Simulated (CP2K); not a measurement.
# SVWN5/aug-cc-pVTZ run of AlCl (SMILES [Al][Cl])

Aim: the vertical singlet–triplet gap of AlCl at SVWN5/aug-cc-pVTZ, from 2 runs. 

The results are computed with CP2K 2026.2.

## Step 1: The structure to begin with

AlCl has 2 atoms, charge 0, and is taken as a singlet. SMILES: `[Al][Cl]`. The bond length is the measured one.

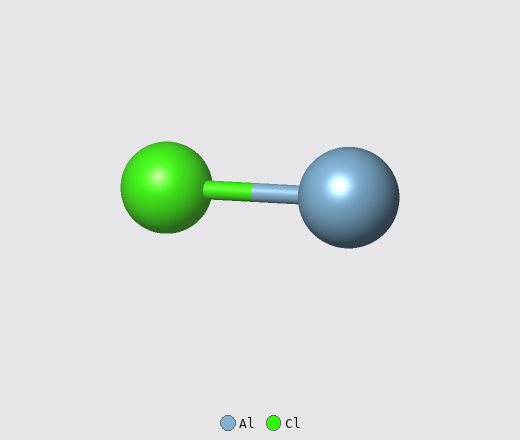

The structure, seen from a chosen angle (aluminium light blue, chlorine green).

## Step 2: The energy at SVWN5/aug-cc-pVTZ

Contents of run.inp:

```
&GLOBAL
  PROJECT_NAME run
  RUN_TYPE ENERGY
  PRINT_LEVEL MEDIUM
&END GLOBAL

&FORCE_EVAL
  METHOD QUICKSTEP
  &DFT
    BASIS_SET_FILE_NAME ./aug_cc_pvtz.basis
    POTENTIAL_FILE_NAME POTENTIAL
    &QS
      METHOD GAPW
      EPS_DEFAULT 1.0E-10
    &END QS
    &MGRID
      CUTOFF 280
      REL_CUTOFF 50
      NGRIDS 4
    &END MGRID
    &POISSON
      PERIODIC NONE
      POISSON_SOLVER MULTIPOLE
    &END POISSON
    &SCF
      SCF_GUESS ATOMIC
      EPS_SCF 1.0E-07
      MAX_SCF 100
      ADDED_MOS 5
      &DIAGONALIZATION
        ALGORITHM STANDARD
      &END DIAGONALIZATION
      &MIXING
        METHOD DIRECT_P_MIXING
        ALPHA 0.4
      &END MIXING
    &END SCF
    &XC
      &XC_FUNCTIONAL
        &LDA_X
        &END LDA_X
        &LDA_C_VWN
        &END LDA_C_VWN
      &END XC_FUNCTIONAL
    &END XC
    &PRINT
      &MOMENTS
        PERIODIC F
        REFERENCE COM
        MAX_MOMENT 1
      &END MOMENTS
      &MO ON
        ENERGIES T
        OCCUPATION_NUMBERS T
        NDIGITS 6
        &EACH
          QS_SCF 0
        &END EACH
        ADD_LAST NUMERIC
      &END MO
      &LOWDIN ON
      &END LOWDIN
      &HIRSHFELD OFF
      &END HIRSHFELD
      &MO_MOLDEN ON
        NDIGITS 8
      &END MO_MOLDEN
    &END PRINT
  &END DFT
  &SUBSYS
    &CELL
      ABC 8.6 8.6 10.7
      PERIODIC NONE
    &END CELL
    &COORD
      Al     0.000000     0.000000     0.000000
      Cl     0.000000     0.000000     2.130113
    &END COORD
    &TOPOLOGY
      &CENTER_COORDINATES
      &END CENTER_COORDINATES
    &END TOPOLOGY
    &KIND Al
      BASIS_SET aug-cc-pVTZ
      POTENTIAL ALL
      LEBEDEV_GRID 194
      RADIAL_GRID 100
    &END KIND
    &KIND Cl
      BASIS_SET aug-cc-pVTZ
      POTENTIAL ALL
      LEBEDEV_GRID 194
      RADIAL_GRID 100
    &END KIND
  &END SUBSYS
&END FORCE_EVAL
```

Run with:

```sh
OMP_NUM_THREADS=1 cp2k.psmp run.inp > run.out
```

Log:

```text
CP2K| version string:                                       CP2K version 2026.2
[...]
 GLOBAL| Method name                                                        CP2K
[...]
 GLOBAL| Run type                                                         ENERGY
[...]
 DFT| Spin restricted Kohn-Sham (RKS) calculation                            RKS
 DFT| Multiplicity                                                             1
[...]
 DFT| Charge                                                                   0
[...]
 FUNCTIONAL| LDA_X:
[...]
 FUNCTIONAL| LDA_C_VWN:
[...]
 QS| Method:                                                                GAPW
[...]
 QS| Density cutoff [a.u.]:                                                140.0
[...]
 QS| Relative density cutoff [a.u.]:                                        25.0
[...]
                             - Atoms:                                          2
[...]
                             - Spherical basis functions:                    100
[...]
 Number of electrons:                                                         30
[...]
     1 P_Mix/Diag. 0.40E+00    0.5     0.83298922      -700.2236986131 -7.00E+02
[...]
    14 DIIS/Diag.  0.40E-07    0.5     0.00000002      -700.1834357292  2.27E-13
  *** SCF run converged in    14 steps ***
[...]
  Overlap energy of the core charge distribution:               0.00000000207827
  Self energy of the core charge distribution:               -304.78469264067684
  Core Hamiltonian energy:                                   -398.53131603738160
  Hartree energy:                                              48.07415116384372
  Exchange-correlation energy:                                 -7.79307341976852
[...]
                     Mulliken Population Analysis
 #  Atom  Element  Kind  Atomic population                           Net charge
       1     Al       1         12.808255                              0.191745
       2     Cl       2         17.191745                             -0.191745
 # Total charge                             30.000000                 -0.000000
[...]
  Dipole moment [Debye]
    X=  0.7390229E-09 Y=  0.7390219E-09 Z= -0.1487651E+01  Total=      1.4876511
 ENERGY| Total FORCE_EVAL ( QS ) energy [hartree]           -700.183435729246185
[...]
```

It took 8.1 s on 1 thread of Arm Neoverse V1, shared host; peak memory 0.46 GiB.

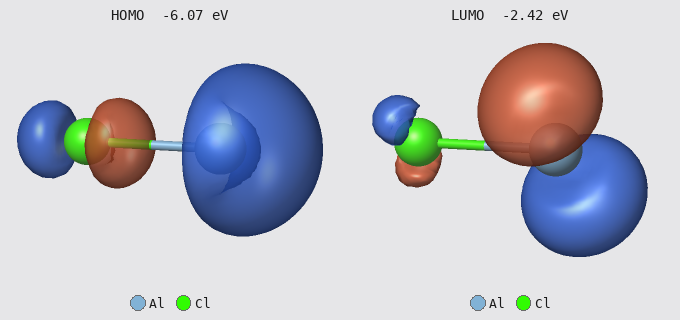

Frontier orbitals of this run, surfaces at ±0.2 Å^-3/2.

## Step 3: The triplet at the same level

Contents of molecule.inp:

```
&GLOBAL
  PROJECT molecule
  RUN_TYPE ENERGY
  PRINT_LEVEL MEDIUM
&END

&FORCE_EVAL
  METHOD QUICKSTEP
  &DFT
    BASIS_SET_FILE_NAME ./aug_cc_pvtz.basis
    POTENTIAL_FILE_NAME POTENTIAL
    CHARGE 0
    MULTIPLICITY 3
    UKS T
    ! Quickstep
    &QS
      METHOD GAPW
      EPS_DEFAULT 1.0E-10
    &END
    ! real-space grids
    &MGRID
      CUTOFF 280
      REL_CUTOFF 50
      NGRIDS 4
    &END
    ! cluster boundary conditions
    &POISSON
      PERIODIC NONE
      POISSON_SOLVER MULTIPOLE
    &END
    &SCF
      SCF_GUESS ATOMIC
      EPS_SCF 1.0E-06
      MAX_SCF 30
      &OT ON
        MINIMIZER DIIS
        PRECONDITIONER FULL_ALL
      &END
      &OUTER_SCF
        EPS_SCF 1.0E-06
        MAX_SCF 5
      &END
    &END
    ! exchange and correlation
    &XC
      &XC_FUNCTIONAL
        &LDA_X
        &END
        &LDA_C_VWN
        &END
      &END
    &END
    &PRINT
      &MOMENTS
        PERIODIC F
        REFERENCE COM
        MAX_MOMENT 1
      &END
      &MO_CUBES
        NLUMO 3
        NHOMO -1
        WRITE_CUBE F
      &END
      &LOWDIN ON
      &END
      &HIRSHFELD OFF
      &END
    &END
  &END
  &SUBSYS
    &CELL
      ABC [angstrom] 8.6 8.6 10.7
      PERIODIC NONE
    &END
    &COORD
      Al     0.000000     0.000000     0.000000
      Cl     0.000000     0.000000     2.130113
    &END
    &TOPOLOGY
      &CENTER_COORDINATES
      &END
    &END
    &KIND Al
      BASIS_SET aug-cc-pVTZ
      POTENTIAL ALL
      LEBEDEV_GRID 194
      RADIAL_GRID 100
    &END
    &KIND Cl
      BASIS_SET aug-cc-pVTZ
      POTENTIAL ALL
      LEBEDEV_GRID 194
      RADIAL_GRID 100
    &END
  &END
&END
```

Run with:

```sh
OMP_NUM_THREADS=1 cp2k.psmp molecule.inp > molecule.out
```

Log:

```text
CP2K| version string:                                       CP2K version 2026.2
[...]
 GLOBAL| Method name                                                        CP2K
[...]
 GLOBAL| Run type                                                         ENERGY
[...]
 DFT| Spin unrestricted (spin-polarized) Kohn-Sham calculation               UKS
 DFT| Multiplicity                                                             3
[...]
 DFT| Charge                                                                   0
[...]
 FUNCTIONAL| LDA_X:
[...]
 FUNCTIONAL| LDA_C_VWN:
[...]
 QS| Method:                                                                GAPW
[...]
 QS| Density cutoff [a.u.]:                                                140.0
[...]
 QS| Relative density cutoff [a.u.]:                                        25.0
[...]
                             - Atoms:                                          2
[...]
                             - Spherical basis functions:                    100
[...]
 Number of electrons:                                                         16
[...]
     1 OT DIIS     0.15E+00    0.8     0.15004855      -683.1443327593 -6.83E+02
[...]
    25 OT DIIS     0.15E+00    0.9     0.00000062      -700.0725362671 -2.32E-08
  *** SCF run converged in    25 steps ***
[...]
  Overlap energy of the core charge distribution:               0.00000000207827
  Self energy of the core charge distribution:               -304.78469264067684
  Core Hamiltonian energy:                                   -398.51818594487480
  Hartree energy:                                              48.18843065044374
  Exchange-correlation energy:                                 -7.76805615698527
[...]
                     Mulliken Population Analysis
 #  Atom  Element  Kind  Atomic population (alpha,beta) Net charge  Spin moment
       1     Al       1         7.356155     5.507560     0.136285     1.848594
       2     Cl       2         8.643845     8.492440    -0.136285     0.151406
 # Total charge and spin       16.000000    14.000000    -0.000000     2.000000
[...]
  Dipole moment [Debye]
    X= -0.1154101E-04 Y= -0.3122077E-04 Z= -0.1537390E+01  Total=      1.5373901
[...]
 WARNING : did not converge in ot_eigensolver
 number of iterations          299  exceeded maximum
 current gradient / target gradient   3.9598542035711507E-004  /    1.0000000000000001E-005
[...]
 HOMO - LUMO gap [eV] :    2.473347
 ENERGY| Total FORCE_EVAL ( QS ) energy [hartree]           -700.072536267084047
[...]
```

It took 55 s on 1 thread of Arm Neoverse V1, shared host; peak memory 0.49 GiB.

## Step 4: What came out

At SVWN5/aug-cc-pVTZ:

```
                                        quantity          value
                           singlet: total energy  -700.18344 Eh
                          singlet: dipole moment         1.49 D
                            singlet: HOMO energy       -6.07 eV
                            singlet: LUMO energy       -2.42 eV
                          singlet: HOMO–LUMO gap        3.65 eV
                           triplet: total energy  -700.07254 Eh
                          triplet: dipole moment         1.54 D
     triplet: HOMO energy (highest over α and β)       -3.26 eV
                                   triplet: ⟨S²⟩          2.001
vertical energy of the triplet above the singlet       3.018 eV
```

What this shows: At this shape the triplet lies 3.02 eV (291 kJ/mol) above the singlet.
